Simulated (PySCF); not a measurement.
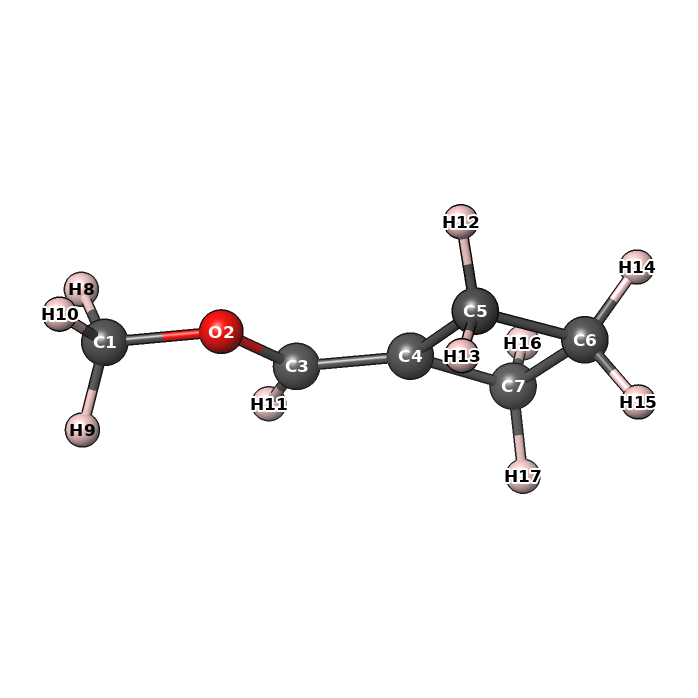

Charge +1, doublet. The computed structure is the end point of a GFN2-xTB optimisation. No frequency run is at hand to confirm it as a minimum. Level of theory: UKS B3LYP, pcH-1 on C H O, non-relativistic (PySCF 2.14.0). Fermi-contact and spin-dipolar terms alone, no spin-orbit part.

Which nucleus has the largest dipolar (anisotropic) hyperfine coupling?

Answer. 17O at O2: principal values −91.8, 44.9, 46.9 MHz.

List the isotropic and dipolar parts for the nuclei with the largest dipolar parts, one of each equivalent set. Atoms whose distances differ by more than 0.02 Å in this geometry are listed apart.

```json
{"atom": "O2", "isotope": "17O", "a_iso (MHz)": "−30.0", "dipolar part (MHz)": "−91.8, 44.9, 46.9"}
{"atom": "C4", "isotope": "13C", "a_iso (MHz)": "28.2", "dipolar part (MHz)": "−36.9, −35.5, 72.3"}
{"atom": "C3", "isotope": "13C", "a_iso (MHz)": "−1.8", "dipolar part (MHz)": "−23.5, −19.8, 43.2"}
{"atom": "H11", "isotope": "1H", "a_iso (MHz)": "−19.6", "dipolar part (MHz)": "−11.0, −4.4, 15.4"}
{"atom": "H16", "isotope": "1H", "a_iso (MHz)": "94.4", "dipolar part (MHz)": "−4.5, −2.2, 6.6"}
{"atom": "H17", "isotope": "1H", "a_iso (MHz)": "96.3", "dipolar part (MHz)": "−4.5, −2.2, 6.6"}
{"atom": "H13", "isotope": "1H", "a_iso (MHz)": "87.7", "dipolar part (MHz)": "−4.3, −1.8, 6.1"}
{"atom": "H12", "isotope": "1H", "a_iso (MHz)": "86.9", "dipolar part (MHz)": "−4.3, −1.7, 6.0"}
```

Time and hardware: the PySCF run behind this (17 atoms in its input) needed 70 s (wall time) on one thread of Arm Neoverse V2, with a peak memory of 0.97 GiB. The host was shared with other jobs, which can slow a run.
